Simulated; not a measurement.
# Single-point calculation of MoTe$_{2}$

- system: MoTe$_{2}$ (slab, 3 atoms in the cell)
- method: DFT, PBEsol, plane waves, PAW, no spin polarisation

The geometry comes from this level: r2SCAN. It belongs to a series of runs on one base structure; here: drawn settings.

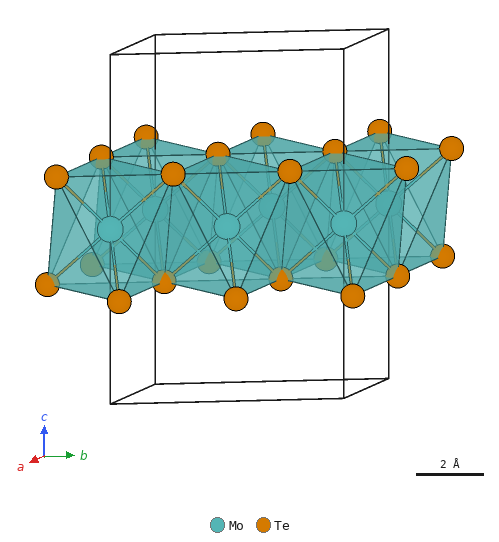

*The structure as given in the input (polyhedral view of the 1 × 2 repeat of the cell, with the vacuum cut short, seen slightly off an axis; polyhedra are completed across the faces of the cell).*

The input:
```yaml
crystal:
  lattice:
    - [3.5304964519, 0.0, 0.0]
    - [-1.7652482259, 3.0574996153, 0.0]
    - [0.0, 0.0, 30.9977795776]
  atoms:
    - { symbol: Mo, position: [0.0, 0.0, 0.2903433769] }
    - { symbol: Te, position: [0.3333333333, 0.6666666667, 0.3493060012] }
    - { symbol: Te, position: [0.6666666667, 0.3333333333, 0.2313807527] }
  periodic: [true, true, false]
kpoints:
  mp_grid: { grid: [6, 6, 1] }
hamiltonian:
  xc: pbesol
scf:
  occupations: { method: fermi_dirac, width: 0.02 }
output:
  optics:
    e_range: [0, 15]
    de: 0.05
    sigma: 0.15
    scissors: 0
    scheme: fermi_dirac
    drude_damping: 0.2
    bands: auto
```

Run on 4 threads of Intel Xeon (Sapphire Rapids), 16 GiB of memory available, shared host.

Launch command:
```bash
dft run input.yaml --threads 4 --pin off --max-ram 5529MiB --backend cpu --events-out ev --progress --plain --runs-dir out
```

What the program printed:
```
Engine: dft, x86_64-unknown-linux-gnu
Pseudopotentials: kind: paw
Pseudopotential: Mo, paw, valence charge 14, recommended cutoff 420 eV (normal), Mo.paw
Pseudopotential: Te, paw, valence charge 16, recommended cutoff 420 eV (normal), Te.paw
Functional definition: PBEsol
  exchange = pbesol_x
  correlation = pbesol_c
Crystal: 3 atoms, lattice volume = 334.605 Å³
Basis set: ecut = 420 eV, 6481 PW (Γ)
Bands: 28, of which v1, the nominal top of the filled ones, is band 23 counted from 1 (22 counted from 0)
Symmetry: 12 space group operations
Space group: P-3m1 (ITA 164), of the structure as read, at distance tolerance 6.9e-5 Å
k-points: 7 of 36
Non-local potential: Mo, projectors of the file, l = 0: 3, l = 1: 2, l = 2: 2, l = 3: 1
Non-local potential: Te, projectors of the file, l = 0: 2, l = 1: 2, l = 2: 2, l = 3: 2
PAW form: soft (Blöchl's): semilocal exchange-correlation on the pseudo side does not see the compensation charge
PAW frozen core: Mo, regenerated for the run's functional, and the local potential with it (the file was generated under x = pbe(κ = 0.804, μ = 0.2195149727645171), c = pbe(β = 0.06672455060314922))
PAW frozen core: Te, regenerated for the run's functional, and the local potential with it (the file was generated under x = pbe(κ = 0.804, μ = 0.2195149727645171), c = pbe(β = 0.06672455060314922))
PAW one-centre angular grid: Mo, 590 points (default); XC on 64 Gauss nodes
PAW one-centre angular grid: Te, 590 points (default); XC on 64 Gauss nodes
Initial density: superposition of atomic densities (neutral atoms: chi_scale 0, normalization atom), corrected by the library's trained network
Initial wavefunctions: pseudopotential atomic-orbital guess
Functional: x = pbesol(κ = 0.804, μ = 0.12345679012345678), c = pbesol(β = 0.046)
SCF iter   1: F=—  HF=-18700.730640 eV  |F-HF|=—  |Δ(HF+E_count)|=         —  Δρ=1.75e-3  dr2=1.56e-2  ethr=1.77e-3  ⟨swp⟩=17.1  Hψ=1568  notcnv=0
preconditioner: auto → LDOS  [insulator: Δε(μ)=0.636 eV  Ē_g=7.175 eV  σ=0.020 eV  W_gap=0.58  n_scr=18 (ndim 8)  ℏωp=8.6 eV  f_vac=0.749  D(μ)=3.58/eV (n_scr^D=12)  ε∞_Penn≈2.4  β→1.0]
SCF iter   2: F=—  HF=-18700.728196 eV  |F-HF|=—  |Δ(HF+E_count)|=   2.44e-3  Δρ=7.92e-4  dr2=1.96e-3  ethr=3.39e-5  ⟨swp⟩=4.9  Hψ=563  notcnv=0  defer=1
SCF iter   3: F=—  HF=-18700.727881 eV  |F-HF|=—  |Δ(HF+E_count)|=   3.15e-4  Δρ=3.29e-4  dr2=4.80e-4  ethr=4.26e-6  ⟨swp⟩=3.4  Hψ=487  notcnv=0  defer=1
SCF iter   4: F=—  HF=-18700.727766 eV  |F-HF|=—  |Δ(HF+E_count)|=   1.15e-4  Δρ=7.56e-5  dr2=2.38e-5  ethr=1.04e-6  ⟨swp⟩=3.3  Hψ=434  notcnv=0  defer=1
SCF iter   5: F=—  HF=-18700.727754 eV  |F-HF|=—  |Δ(HF+E_count)|=   1.21e-5  Δρ=2.65e-5  dr2=4.60e-6  ethr=5.16e-8  ⟨swp⟩=3.1  Hψ=443  notcnv=0  defer=1
SCF iter   6: F=—  HF=-18700.727845 eV  |F-HF|=—  |Δ(HF+E_count)|=   9.03e-5  Δρ=7.26e-6  dr2=2.82e-7  ethr=1.00e-8  ⟨swp⟩=3.4  Hψ=414  notcnv=0  defer=1
SCF iter   7: F=—  HF=-18700.727845 eV  |F-HF|=—  |Δ(HF+E_count)|=   2.92e-7  Δρ=2.04e-6  dr2=3.95e-8  ethr=6.14e-10  ⟨swp⟩=3.1  Hψ=379  notcnv=0  defer=1
SCF iter   8: F=—  HF=-18700.727845 eV  |F-HF|=—  |Δ(HF+E_count)|=   9.31e-9  Δρ=7.09e-7  dr2=1.67e-9  ethr=8.59e-11  ⟨swp⟩=3.0  Hψ=318  notcnv=0  defer=1
SCF iter   9: F=—  HF=-18700.727845 eV  |F-HF|=—  |Δ(HF+E_count)|=   4.90e-9  Δρ=2.39e-7  dr2=4.25e-10  ethr=3.63e-12  ⟨swp⟩=3.6  Hψ=421  notcnv=0  defer=1
SCF iter  10: F=-18700.727845 eV  HF=-18700.727845 eV  |F-HF|=1.67e-10  |Δ(HF+E_count)|=  3.20e-10  Δρ=5.29e-8  dr2=9.56e-12  ethr=1.00e-12  ⟨swp⟩=6.3  Hψ=904  notcnv=0
SCF 1 converged in 10 iterations: F = -18700.727845 eV  dr2 = 9.56e-12
  greatest PAW one-centre occupation: 0.999 electrons in one spin orbital (limit 2), on the Mo atom at site 0 (counted from 0), in its partial waves of l = 0
```

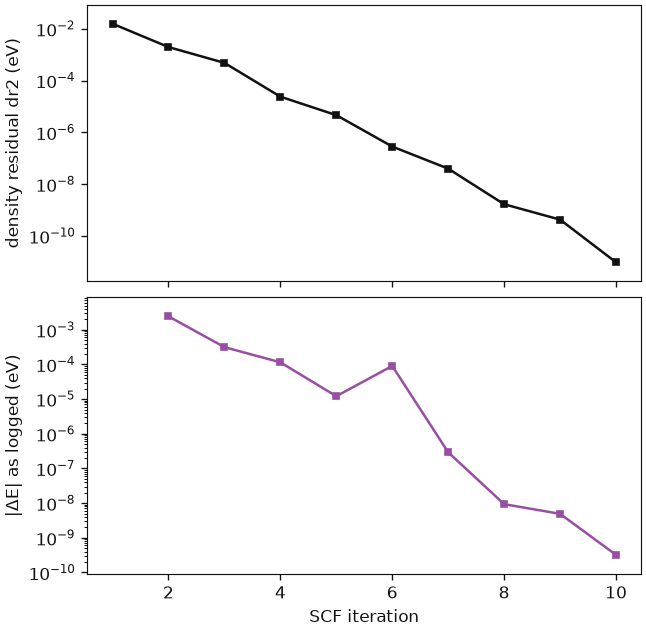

*Convergence of the self-consistent field: density residual dr2 and size of the energy change against the SCF iteration.*

The residual falls at every step.

```
NSCF: frozen V_eff on 7 k-points
Optics k sum: 0 of 7 k-points
Optics k sum: 1 of 7 k-points
Optics k sum: 2 of 7 k-points
Optics k sum: 3 of 7 k-points
Optics k sum: 4 of 7 k-points
Optics k sum: 5 of 7 k-points
Optics k sum: 6 of 7 k-points
Optics k sum: 7 of 7 k-points
Optics k sum: 0 of 7 k-points
Optics k sum: 1 of 7 k-points
Optics k sum: 2 of 7 k-points
Optics k sum: 3 of 7 k-points
Optics k sum: 4 of 7 k-points
Optics k sum: 5 of 7 k-points
Optics k sum: 6 of 7 k-points
Optics k sum: 7 of 7 k-points
Optics k sum: 0 of 7 k-points
Optics k sum: 1 of 7 k-points
Optics k sum: 2 of 7 k-points
Optics k sum: 3 of 7 k-points
Optics k sum: 4 of 7 k-points
Optics k sum: 5 of 7 k-points
Optics k sum: 6 of 7 k-points
Optics k sum: 7 of 7 k-points
Optics k sum: 0 of 7 k-points
Optics k sum: 1 of 7 k-points
Optics k sum: 2 of 7 k-points
Optics k sum: 3 of 7 k-points
Optics k sum: 4 of 7 k-points
Optics k sum: 5 of 7 k-points
Optics k sum: 6 of 7 k-points
Optics k sum: 7 of 7 k-points
output.optics: what the bands over the 203 summed would add to eps1, eps2 and the energy-loss function is held between a lower and an upper bound (3 Lanczos steps). eps1, eps2 and their loss function (loss_summed_bands) are given on every row as the summed bands alone make them. Along an axis, on a row where the two bounds hold the loss function to about 1 % of the greater of itself and 0.5 % of |1/eps|, its cell (loss_completed) is given, with the completed eps1 and eps2 that it is formed of (a cell that is left empty reads nan in the table and null in the record). The two bounds hold it so along every axis on all 300 rows up to 15.000 eV. The run works to bound the rows up to 27.243 eV and no higher ones: a peak of the loss function over that energy may be left empty with no warning. To have the run work for it, set output.optics.bands.spectra_wanted_up_to to a higher energy. perfect_screening_sum, loss_f_sum_n_eff and, beside carriers, perfect_screening_limit are those of loss_summed_bands: over the bounded function the two sums would run over rows that are not all bounded, and lack what the bands left out lay past the top of the energy grid. Bounded is said of the bands left out alone, which are those that the basis at basis.ecutwfc holds: it says nothing of that cutoff, of the k-point mesh, of what the sum inside its cells errs by (eps2_relative_error), of the factors of all_electron_strengths, nor of how far the SCF is converged. The bands left out are taken at the k-points, and what their mean over the points' cells stands off that by is in neither bound: the run's estimate of it, which the test of a row counts in, is 0.01 % of |eps| at the most among the values given; where the mean stood off by over 0.5 % the points' spread read 0.1 to 3 times that
SCF converged after 10 iterations
Free energy (F): -18700.727845 eV
Harris-Foulkes:  -18700.727845 eV  (|F-HF|=1.67e-10)
Internal energy: -18700.723487 eV  (E = F + TS)
E sigma→0 (E₀):  -18700.725666 eV
Entropy (-TS):   -0.004358 eV (-1.453 meV/atom)
Fermi energy:    -4.116173 eV
--- Per-component energies (eV) ---
  E_band       = -1363.971471
  E_kinetic    = 803.298633
  E_local      = -107847.062888  (includes V_loc(G=0)·N_el)
  E_nonlocal   = -469.621507
  E_hartree    = 53746.422210
  E_xc         = -428.859087
  E_vxc        = -436.423310  (∫ρ·V_xc dr)
  E_paw        = -12314.259008  (= ΣΔE_a)
  E_vpaw       = -907.006959  (= ΣTr[D̂ρ^β])
  E_aug_tail   = -0.000311  (compensation charges beyond the density's cutoff)
  E_ewald      = 47808.399542
  E_core_change = 0.958930  (= ΣΔE_core)
  E_smearing   = -0.004358  (= −TS)
  E_closure    = 0.000000  (closes the sum)
  Σ components = -18700.727845   (vs F -18700.727845, Δ=0.00e0)
--- Band table (eV; the first three rows and the last of 7) ---
  k-point 0: bands = ["-65.5968", "-41.4449", "-41.4449", "-41.4351", "-41.4351", "-41.3695", "-41.3695", "-41.3628", "-41.3628", "-41.3398", "-41.3385", "-39.7168", "-39.6598", "-39.6598", "-17.5504", "-16.7214", "-9.8918", "-6.9302", "-6.8966", "-6.8966", "-5.5059", "-5.1288", "-5.1288", "-3.0318", "-3.0318", "-0.7689", "-0.7689", "-0.6535"]
  k-point 1: bands = ["-65.5946", "-41.4426", "-41.4391", "-41.4388", "-41.4300", "-41.3728", "-41.3721", "-41.3669", "-41.3628", "-41.3377", "-41.3358", "-39.7022", "-39.6919", "-39.6660", "-17.1605", "-16.4742", "-9.4329", "-8.0373", "-6.7912", "-6.5626", "-6.0230", "-5.4850", "-5.4300", "-3.7953", "-2.9939", "-2.3086", "-1.1915", "-0.1729"]
  k-point 2: bands = ["-65.5902", "-41.4481", "-41.4377", "-41.4275", "-41.4200", "-41.3836", "-41.3769", "-41.3684", "-41.3632", "-41.3339", "-41.3303", "-39.7610", "-39.6786", "-39.6680", "-16.1812", "-15.8449", "-9.2203", "-8.9035", "-8.2801", "-7.0301", "-6.6848", "-5.9469", "-5.3418", "-3.7389", "-3.4755", "-1.9969", "-1.3339", "0.5982"]
  k-point 6: bands = ["-65.5869", "-41.4464", "-41.4248", "-41.4248", "-41.4236", "-41.3803", "-41.3799", "-41.3799", "-41.3661", "-41.3288", "-41.3288", "-39.7485", "-39.7485", "-39.6457", "-15.1794", "-15.1794", "-9.3346", "-9.1648", "-9.1648", "-7.9530", "-7.3934", "-7.3934", "-4.1101", "-4.1101", "-3.8314", "-1.9608", "-1.9608", "0.0923"]
  the weakly bound empty levels are not read free of the cell's end (no_gap_told)
```

File optics_head.txt:
```
# E[eV]	eps2_interband_xx	eps2_interband_yy	eps2_interband_zz	eps2_interband_xy	eps2_interband_xz	eps2_interband_yz	eps1_interband_xx	eps1_interband_yy	eps1_interband_zz	eps1_interband_xy	eps1_interband_xz	eps1_interband_yz	eps2_xx	eps2_yy	eps2_zz	eps2_xy	eps2_xz	eps2_yz	eps1_xx	eps1_yy	eps1_zz	eps1
# format = dft-optics/6
# intraband_term = drude
# n_periodic_directions = 2
# eps1_interband_at_0(xx yy zz xy xz yz) = 22.142095 22.142095 3.251727 -0.000000 -0.000000 0.000000
# eps1_interband_at_0_completed(xx yy zz) = 22.146234 22.146234 3.256043
# k_sum = mesh_cells
# eps2_relative_error = 0.0013
# drude_weight_relative_error = 0.0139
# eps1_interband_at_0_relative_error = 0.0061
# f_sum_interband_n_eff(xx yy zz) = 43.026961 43.026961 43.058706
# f_sum_interband_n_eff_momentum_only(xx yy zz) = 21.654267 21.654267 21.793701
# fermi_ev = -4.253145
# fermi_mp_grid = 6 6 1
# fermi_mp_shift = 0 0 0
# occupation_method = fermi_dirac
# smearing_width_ev = 2e-2
# drude_damping_ev = 2e-1
# drude_plasma_energy_squared_ev2(xx yy zz xy xz yz) = 1.063169 1.063169 0.000000 -0.000000 0.000000 0.000000
# drude_plasma_energy_ev(xx yy zz) = 1.031101 1.031101 0.000000
# f_sum_intraband_n_eff(xx yy zz) = 0.258000 0.258000 0.000000
# unresolved_interband_energy_squared_ev2(xx yy zz xy xz yz) = 0.000000 0.000000 0.000000 0.000000 0.000000 0.000000
# f_sum_unresolved_interband_n_eff(xx yy zz) = 0.000000 0.000000 0.000000
# f_sum_n_eff(xx yy zz) = 43.284961 43.284961 43.058706 of n_electrons = 46.000000
# loss_f_sum_n_eff(xx yy zz) = 43.284815 43.284815 43.057840
# perfect_screening_sum(xx yy zz) = 1.000000 1.000000 0.692471
# perfect_screening_sum_on_rows(xx yy zz) = 1.000019 1.000019 0.692471
# perfect_screening_limit(xx yy zz) = 1.000000 1.000000 0.692471
# the maxima of the summed bands' own loss function (the loss_summed_bands columns) are measured between the rows too: peak_sampling_summed_bands says what part of their heights the rows count for, and missed_extrema_summed_bands lists those of which they count for under four fifths, the half width
# peak_sampling_summed_bands_xx(least_part_sampled least_sampled_at_ev n_extrema n_missed) = 9.992570e-1 2.579595809621645 7 0
# peak_sampling_summed_bands_yy(least_part_sampled least_sampled_at_ev n_extrema n_missed) = 9.992570e-1 2.5795958096216434 7 0
# peak_sampling_summed_bands_zz(least_part_sampled least_sampled_at_ev n_extrema n_missed) = 9.994565e-1 2.117553132416591 6 0
# peak_sampling_completed and missed_extrema_completed say the same of the loss function that is bounded in the bands left out (the loss_completed columns), of its maxima between two points that are bounded alone
# peak_sampling_completed_xx(least_part_sampled least_sampled_at_ev n_extrema n_missed) = 9.992444e-1 2.579420741932631 7 0
# peak_sampling_completed_yy(least_part_sampled least_sampled_at_ev n_extrema n_missed) = 9.992444e-1 2.579420741932627 7 0
# peak_sampling_completed_zz(least_part_sampled least_sampled_at_ev n_extrema n_missed) = 9.994550e-1 2.117581281880614 6 0
# n_bands = 203
# n_bands_set_by = photon_energy
# the loss_summed_bands columns' heights are not shown to be converged in n_bands (drawn for output.optics.bands)
# valid_up_to_ev = 38.858627
# evaluated_top_ev = 107.000000
# all_electron_strengths = true
# band_completion = completed
# the eps1, eps2 and loss_summed_bands columns, and eps_inf_summed_bands or eps1_interband_at_0, are the summed bands' own on every row. eps_inf is eps_inf_completed where that is given along all three axes. loss_summed_bands is the loss function of that eps1 and eps2 (beside carriers the total's).
# response = whole
# tolerance = 0.01
# method = lanczos_chains
# lanczos_steps = 3
# chains_run = together
# ended_by = wanted_rows_settled
# boundable_up_to_ev = 38.776648
# wanted_up_to_ev = 27.242863
# the run works to bound the rows up to wanted_up_to_ev and no higher ones, so that a peak of the completed columns over that energy may read nan with no warning: a higher spectra_wanted_up_to under output.optics.bands (a deck at auto types it in the place of auto) has the run work for it too
# change_inside_cells = 0.0001 (estimated)
# the bands left out are taken at the k-points, and what their mean over the points' cells stands off that by is in neither bound: this much, as a part of |eps| at the most among the values given, which the test of a row counts in (under method = linear_solves it holds an estimate of how far a sum a
# bound_at_0(xx yy zz) = bounded bounded bounded
# rows_by_bound_xx(bounded bounds_too_wide limited_by_band_error limited_by_mesh_spread above_boundable_range not_finite) = 300 0 0 0 0 0
# rows_by_bound_yy(bounded bounds_too_wide limited_by_band_error limited_by_mesh_spread above_boundable_range not_finite) = 300 0 0 0 0 0
# rows_by_bound_zz(bounded bounds_too_wide limited_by_band_error limited_by_mesh_spread above_boundable_range not_finite) = 300 0 0 0 0 0
# bounded_ranges_ev_xx = 0.050000-15.000000
# bounded_ranges_ev_yy = 0.050000-15.000000
# bounded_ranges_ev_zz = 0.050000-15.000000
```

Key numbers:

| quantity | value |
| --- | --- |
| outcome | converged |
| electrons treated | 46 |
| free energy | −18700.7278 eV |
| Fermi energy | −4.116 eV |
| band gap | none (metallic) |
| wall time | 74 s (CPU time 3.6 min) |
| peak memory | 1.4 GiB |

Remarks:

Settings chosen away from the usual ones: drawn settings. Warnings of the run: the optical spectrum is taken on partly filled bands.
